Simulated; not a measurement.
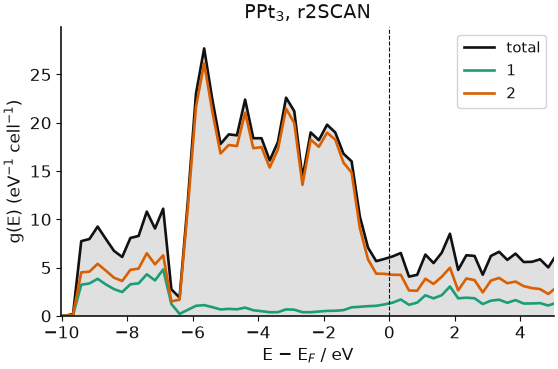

Density of states. Energies are counted from the Fermi level. The partial curves are projected on Löwdin-orthogonalised atomic shells.

The material is PPt$_{3}$, space group Pnma (No. 62), 16 atoms in the cell.

Method: DFT with r2SCAN, PAW plane waves, no spin polarisation, 6×5×7 k mesh, Fermi-Dirac smearing of 0.1 eV.

**The numbered curves are projections. Which is which? The candidates: P, Pt.**

1 is P; 2 is Pt.

**What is the density of states at the Fermi level?**

It is a metal. The density of states at the Fermi level is about 6 per eV and cell (mean within 0.25 eV), or 0.38 per atom.

The structure was built from a prototype or by substitution, so it need not be a known phase. The atoms aren't at rest in this cell (largest force 0.3 eV/Å), so the relaxed material can differ. The cell is at 6 GPa in this functional. Spin-orbit coupling is left out, which matters for Pt.

The run behind this (16 atoms in its input) took 8.1 min (wall time) on one thread (processor not recorded). The program was a development build.
